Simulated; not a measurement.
# Predicting a coupling of free-standing square Co monolayer, spacing 3.0 A from a short series in in-plane strain

One exchange coupling of free-standing square Co monolayer, spacing 3.0 A was computed for several values of in-plane strain. Fit a simple law to all rows but one, and predict the row left out.

Program: an electronic-structure code. Level of theory: PBE; plane-wave spin-polarised DFT, collinear, PAW, exchange couplings from one run's states; PAW set soft_1. Results are calculated unless marked as measured.

In doubt: couplings from runs with rigid moments are approximate, which bears on exchange couplings and what follows from them.

## 1. The structure

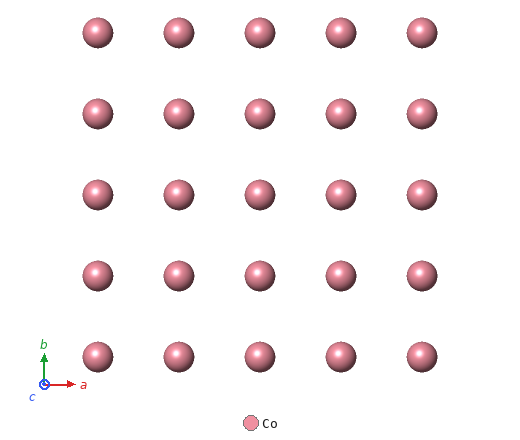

Start, viewed from above; cobalt pink. 4×4×1 cells are drawn. Some periodic images of atoms are drawn too.

The cell holds 1 atom: 1 Co. Cell: a = 3.000 Å, b = 3.000 Å, c = 14.000 Å, α = 90.0°, β = 90.0°, γ = 90.0°. model lattice. Vacuum lies along c.

## 2. The reference run

File input.yaml:

```yaml
crystal:
  lattice:
    - [3.0, 0.0, 0.0]
    - [0.0, 3.0, 0.0]
    - [0.0, 0.0, 14.0]
  atoms:
    - { symbol: Co, position: [0.0, 0.0, 0.5], spin: 2.2 }
magnetization:
  spin_polarized: true
kpoints:
  mp_grid: { grid: [12, 12, 1] }
  band_path:
    path: [[0.0, 0.0, 0.0], [0.0, 0.5, 0.0], [0.5, 0.5, 0.0], [0.0, 0.0, 0.0]]
    npoints: 11
hamiltonian:
  xc: pbe
  pseudopotentials: { kind: paw, paw: { folder: soft_1 } }
scf:
  occupations: { method: fermi_dirac, width: 0.05 }
  lower_state_search: "off"
output:
  write_bands: true
  eigenstates:
    nscf_kmesh: { grid: [18, 18, 1] }
    top_band: c18
    exchange_couplings: { magnetic: [{ species: Co }], moments: rigid }
checkpoint:
  read: ground.run
```

Run with:

```sh
$ dft run input.yaml --threads 4 --pin off --max-ram 8192MiB --backend cpu --events-out ev --progress --plain --runs-dir out
```

Numbers of over 12 decimals in the logs are rounded to 6 here.

Log:

```text
[...]
k-point 0 ↑: bands = [... 5 lower, -4.8164, -4.6688, -4.1409, -3.6652, -3.6652, -0.9409, 1.7184, 2.9084, ... 1 higher]
  k-point 1 ↑: bands = [... 5 lower, -4.7937, -4.6383, -4.1620, -3.7184, -3.6621, -0.7934, 1.8322, 3.0277, ... 1 higher]
  k-point 2 ↑: bands = [... 5 lower, -4.7193, -4.5290, -4.2191, -3.8489, -3.6537, -0.3761, 2.1739, 3.3828, ... 1 higher]
  k-point 27 ↓: bands = [... 5 lower, -2.7587, -2.7029, -1.5080, -1.2424, 2.3212, 2.3212, 4.2079, 6.3290, ... 1 higher]
[key lines of the parts left out:]
SCF converged after 2 iterations
Magnetization: 2.2026 μB (9.6013 up, 7.3987 down)
Free energy (F): -5122.985797 eV
Fermi energy:    -2.214819 eV
```

Wall time 11 s (4 threads of Arm Neoverse N1, shared host); peak memory 0.47 GiB.

The state is ferromagnetic, the couplings are taken by the formula for rigid moments, and E = −Σ J_ij e_i·e_j over ordered pairs of unit vectors. The series follows the Co–Co pairs at 3.00 Å that are the strongest in this run. The other runs scale the plane of the sheet and the atoms with it by 1 + ε, without relaxing, and converge the same order anew.

## 3. The series

| strain ε (%) | J (meV) | mean-field temperature (K) | largest moment (μB) | cheapest rotation on the mesh | gap |
| --- | --- | --- | --- | --- | --- |
| -4 | 14.83 | 534 | 2.18 | not negative | none |
| -2 | 13.01 | 460 | 2.19 | not negative | none |
| -1 | 12.1 | 423 | 2.20 | not negative | none |
| 0 | 11.2 | 385 | 2.20 | not negative | none |
| +1 | 10.31 | 347 | 2.21 | not negative | none |
| +2 | ? | ? | ? | ? | ? |
| +4 | 7.487 | 225 | 2.22 | not negative | none |

The cheapest rotation is the lowest energy of a small turn of the moments; a negative one marks a state that is not the lowest by its couplings. Wanted: J at strain ε = +2 %.

## 4. The fit

J is a net of several terms, and no law is assured; as a first guess try a power of the distance, |J| ∝ d^(−n), a straight line of ln|J| against ln(1 + ε): ln|J| = a + b ln(1 + ε), with n = −b.

| x = ln(1 + ε) | y = ln\|J\| | x − x̄ | y − ȳ | fit |
| --- | --- | --- | --- | --- |
| -0.04082 | 2.697 | -0.0372 | 0.277 | 2.736 |
| -0.02020 | 2.566 | -0.0166 | 0.146 | 2.561 |
| -0.01005 | 2.493 | -0.00640 | 0.0736 | 2.474 |
| 0 | 2.416 | 0.00365 | -0.00371 | 2.389 |
| 0.009950 | 2.333 | 0.0136 | -0.0865 | 2.304 |
| 0.03922 | 2.013 | 0.0429 | -0.406 | 2.054 |

With x̄ = -0.003651 and ȳ = 2.420, least squares gives b = Σ(x − x̄)(y − ȳ)/Σ(x − x̄)² = -8.519 and a = ȳ − b x̄ = 2.389. At x = 0.01980 the line gives y = 2.220, so J = 9.21 meV.

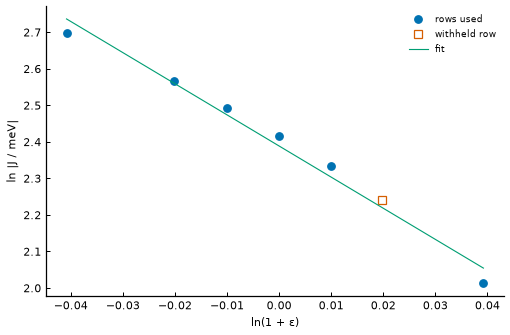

The straight-line fit, with the withheld run beside it.

## 5. What came out

```
J predicted by the fit                     : 9.21 meV
J of the withheld run                      : 9.41 meV
mean-field temperature of the withheld run : 309 K
largest moment of the withheld run         : 2.21 μB
its cheapest rotation and gap              : not negative, none
```

In words: The fit predicts 9.21 meV, and the withheld run gave 9.41 meV: a miss of 2.1 %. The line holds the rows used within 5 % of J. The mean exponent is n = 8.5; between neighbouring rows it runs from 6.4 to 11. In 7 of the 7 runs the program gave no Tyablikov temperature (low dimensional).

What this leaves open: Computed site moments are counted inside spheres whose size follows the cell. Couplings at rigid moments can miss size and sign. Atoms were strained with the cell and not relaxed. Temperatures are mean-field values for classical spins, which lie above the model's own transition. Against total energies, these couplings put the other orders at 65 meV («antiferro q=(0,1/2,0) +−», self-consistent 44) and 90 meV («antiferro q=(1/2,1/2,0) +−», self-consistent 57) a magnetic atom above «ferro +» (free energies at a smearing of 0.05 eV; pairs out to 6.0 Å, the last 1 Å of which moves the sums by up to 1.0e-4 meV; q in fractions of the reciprocal vectors of the smallest cell). Left out of this account: 1 Monte Carlo run that failed a check (kept pairs that miss the full mean field or do not join the spins in all directions, a cold end out of equilibrium, or a doubtful anisotropy). The program's own search for lower states was off in the run that this rests on.

[Logs and program files are shortened in this print: banners, set-up blocks, solver, clock and traceback lines can be left out without a mark of their own.]

[Logs are printed without paths, hosts, clocks, repeated set-up lines and the standing remarks that a program may print on its own settings, such as how far it seeks lower states.]

[Hosts, paths, dates, database ids (printed as entryN), source tags and the programs' standing remarks are cut or masked in the printed files.]

[Where a cell is said to come from a database of computed structures, the database is the Materials Project.]
